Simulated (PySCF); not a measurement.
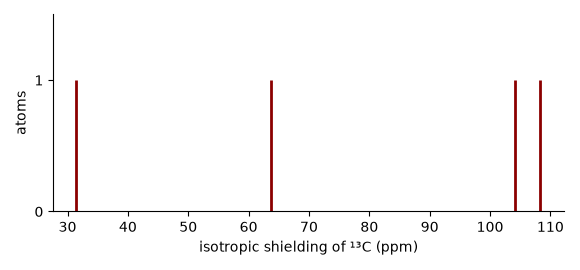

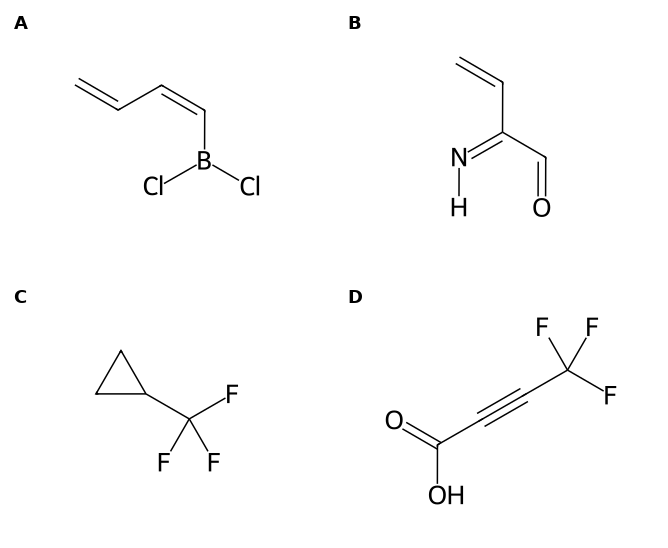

The sticks are computed shieldings of one of the molecules, for one fixed geometry (GFN2-xTB) with near-equal lines merged to their mean. Low shielding means a high chemical shift. Method: GIAO PBE0/pcSseg-1 NMR shielding, non-relativistic, gas phase (PySCF 2.14.0).

Which molecule gives this pattern?

Answer. D, `O=C(O)C#CC(F)(F)F`. Its 4 C atoms give lines at 31.5, 63.6, 104.2, 108.4 ppm.

Cost: 4 timed runs behind this (PBE0/pcSseg-1 NMR shielding) took 9.7 to 15 s of wall time each, on one thread of various AMD EPYC, Arm Neoverse and Intel Xeon processors. Shared hosts.
